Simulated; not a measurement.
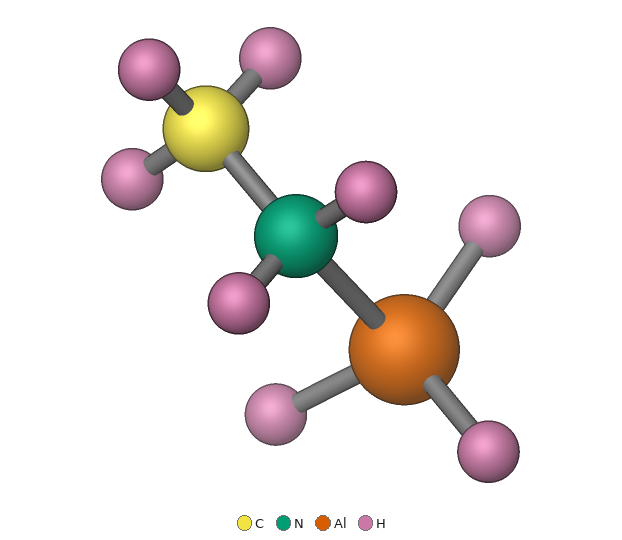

Rendered structure (ball-and-stick style).

The computed structure is the end point of a PBE0-D4/def2-TZVP optimisation. No frequency run is at hand to confirm it as a minimum.

Question: Give the formula.

Answer: CH8AlN, 11 atoms: 1 carbon, 8 hydrogen, 1 aluminium and 1 nitrogen.

Question: What is the point group of this geometry?

Answer: Cs.

Question: Count the bonded pairs by element.

Answer: 3 C–H, 3 Al–H, 2 N–H, 1 C–N, 1 Al–N. Sticks follow a distance rule.

Question: How many sets of symmetry-equivalent atoms are there?

Answer: 8: 1 C, 1 N, 1 Al, 2 H, 1 H, 2 H, 1 H, 2 H.

Timing: the PBE-D4/def2-TZVPP run behind this (11 atoms in its input) needed 2.4 s of wall time on 2 threads of Arm Neoverse V2. The host was shared, so the time is rough. The program was a development build.
